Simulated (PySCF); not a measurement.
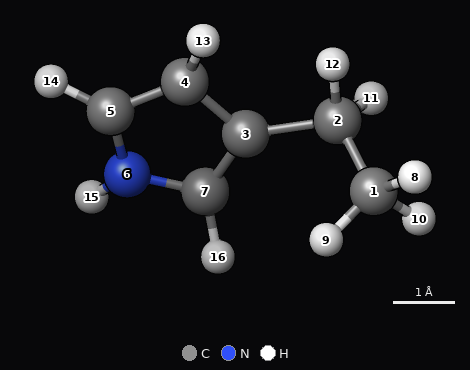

**Figure 1.** The structure as given in the input (ball-and-stick view, seen at a tilt; atoms are numbered from 1 in the order of the input). Bond lengths as drawn: C–C 1.35 to 1.58 Å, C–H 1.09 to 1.14 Å, C–N 1.33 to 1.34 Å and H–N 1.01 Å.

## Run report: C₆H₉N, NMR shielding calculation

The run: NMR shielding calculation of C₆H₉N. Method and program: GIAO PBE0/pcSseg-1 NMR shielding, non-relativistic, gas phase (PySCF 2.14.0).

The geometry comes from this level: GFN2-xTB, MD frame at 2683.5 fs, 600 K. Figures and captions count atoms from 1; the log counts them from 0 in places.

Input:
```
{"job": {"kind": "nmr", "xc": "PBE0", "basis": "pcSseg-1", "pop": false}, "charge": 0, "multiplicity": 1}
C     -2.787802    -0.130495     4.076711
C     -3.089484    -0.587900     2.739628
C     -2.703730     0.472733     1.640357
C     -1.804769     0.136517     0.591074
C     -1.519650     1.252829    -0.133544
N     -2.306447     2.190869     0.401384
C     -2.968149     1.786126     1.476179
H     -2.325188    -0.932323     4.747009
H     -2.195693     0.846180     4.062751
H     -3.699365     0.052790     4.652245
H     -4.127592    -0.906380     2.619905
H     -2.513789    -1.489154     2.362313
H     -1.251192    -0.809612     0.695350
H     -1.155172     1.382155    -1.162956
H     -2.672449     3.010070    -0.064626
H     -3.195649     2.609102     2.194811
```

The first line tells a small driver script what to run in PySCF; the rest is the geometry in Å.

Launched with:
```bash
OMP_NUM_THREADS=1 python <driver script> task.json out
```

The program's output:
```
coarse grid: 13160 points
cycle   1  E = -288.2741859764  dE =  1.275e+00  |g| = 4.510e-01  |ddm| = 3.621e+00
cycle   2  E = -288.2422300384  dE =  3.196e-02  |g| = 5.778e-01  |ddm| = 1.171e+00
cycle   3  E = -288.3300142392  dE = -8.778e-02  |g| = 1.028e-01  |ddm| = 7.028e-01
cycle   4  E = -288.3322484739  dE = -2.234e-03  |g| = 3.576e-02  |ddm| = 1.142e-01
cycle   5  E = -288.3325410759  dE = -2.926e-04  |g| = 6.333e-03  |ddm| = 3.554e-02
cycle   6  E = -288.3325481778  dE = -7.102e-06  |g| = 2.758e-03  |ddm| = 6.276e-03
final grid: 126592 points
cycle   7  E = -288.3714046374  dE = -2.266e-05  |g| = 9.811e-03  |ddm| = 2.916e-02
cycle   8  E = -288.3713914580  dE =  1.318e-05  |g| = 1.271e-02  |ddm| = 1.927e-02
cycle   9  E = -288.3714272025  dE = -3.574e-05  |g| = 7.758e-04  |ddm| = 1.038e-02
cycle  10  E = -288.3714273343  dE = -1.317e-07  |g| = 2.721e-04  |ddm| = 8.573e-04
cycle  11  E = -288.3714273491  dE = -1.483e-08  |g| = 8.852e-05  |ddm| = 2.913e-04
cycle  12  E = -288.3714273509  dE = -1.774e-09  |g| = 3.185e-05  |ddm| = 1.102e-04
cycle  13  E = -288.3714273511  dE = -2.397e-10  |g| = 6.162e-06  |ddm| = 3.484e-05
```

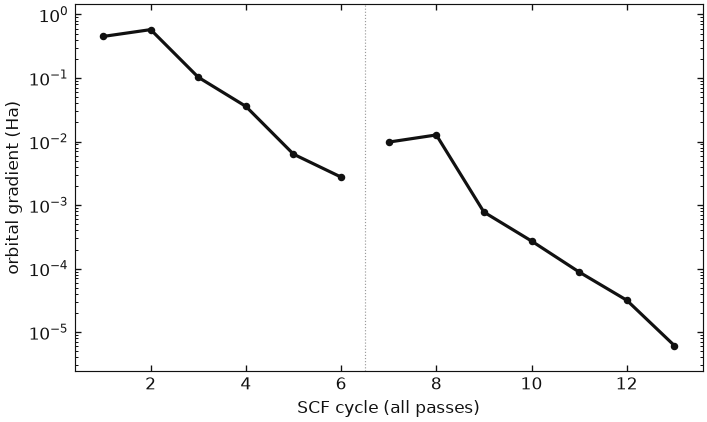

**Figure 2.** Convergence of the self-consistent field: orbital gradient against the SCF cycle. The dotted line marks the change from a coarse to the final integration grid. The first 6 cycles use a coarse grid, the final grid takes over at cycle 7, and the field converges after 13 cycles in all.

```
converged SCF energy = -288.3714273511

GIAO shielding tensors (ppm)
atom      isotropic    diamagn.    paramagn.     s11        s22        s33       span
  0 C      168.309     238.646     -70.338    142.783    171.024    191.119     48.336
  1 C      157.633     247.121     -89.488    146.336    150.533    176.031     29.695
  2 C       40.095     270.205    -230.110    -28.949      3.116    146.118    175.067
  3 C       64.168     257.630    -193.462     -7.583     61.588    138.500    146.083
  4 C       74.136     249.739    -175.604      5.959     65.490    150.958    145.000
  5 N       98.002     325.214    -227.212     10.228    101.860    181.918    171.690
  6 C       75.300     258.462    -183.163      6.897     69.891    149.111    142.215
  7 H       28.722      24.857       3.865     23.817     26.693     35.657     11.840
  8 H       29.025      26.258       2.767     23.676     30.167     33.232      9.555
  9 H       29.642      22.867       6.775     26.068     27.032     35.825      9.757
 10 H       28.743      27.914       0.829     24.843     27.274     34.113      9.269
 11 H       28.101      31.155      -3.054     22.487     28.782     33.034     10.546
 12 H       25.143      35.018      -9.875     22.350     25.460     27.619      5.269
 13 H       24.934      32.118      -7.184     21.612     24.948     28.242      6.630
 14 H       24.564      29.743      -5.178     17.427     24.872     31.393     13.966
 15 H       24.720      28.180      -3.460     20.479     26.655     27.025      6.546
```

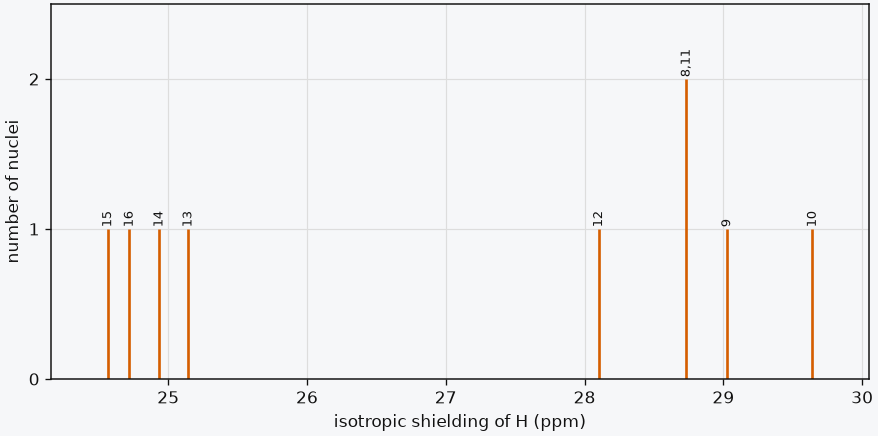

**Figure 3.** Isotropic shieldings of the hydrogen nuclei in this fixed geometry, labelled by atom number; shielding grows to the right, so chemical shift grows to the left. The least shielded is H15 (24.6 ppm), the most shielded H10 (29.6 ppm).

Results in brief:

```tsv
quantity	value
outcome	converged
total energy	−288.371427 hartree
HOMO	−6.17 eV
LUMO	0.79 eV
dipole moment	1.57 D
isotropic shielding, C	40.1 to 168.3 ppm
isotropic shielding, N	98.0 ppm
isotropic shielding, H	24.6 to 29.6 ppm
hardware	1 CPU thread, shared host
wall time	16 s
peak memory	0.78 GiB
```

Hardware: one thread of AMD EPYC 7B13. The machine was shared with other jobs.
